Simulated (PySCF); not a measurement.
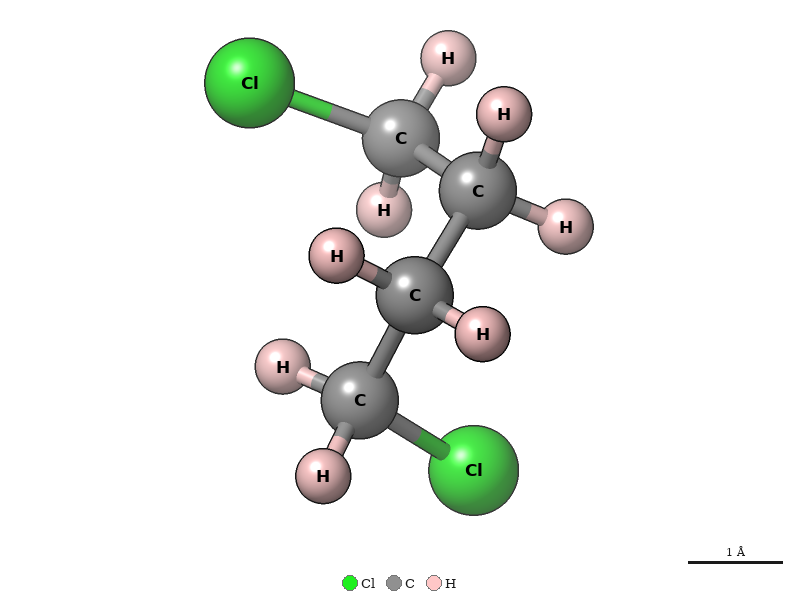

Atoms fade into the background with distance from the viewer. The geometry was computed by an optimisation with PBE0-D3(BJ)/def2-SVP. No frequency run is at hand to confirm it as a minimum. Masses are those of the most abundant isotopes; constants are for the rigid equilibrium geometry.

### Classify the rotor and give the rotational constants (GHz).

An asymmetric top (C2): A = 4.42, B = 1.02, C = 1.01 GHz. Ray's parameter κ is −0.99, close to the prolate limit.

Cost: the PBE0-D3(BJ)/def2-SVP geometry optimisation behind this (14 atoms in its input) took 60 s (wall time) on one thread (processor not recorded).
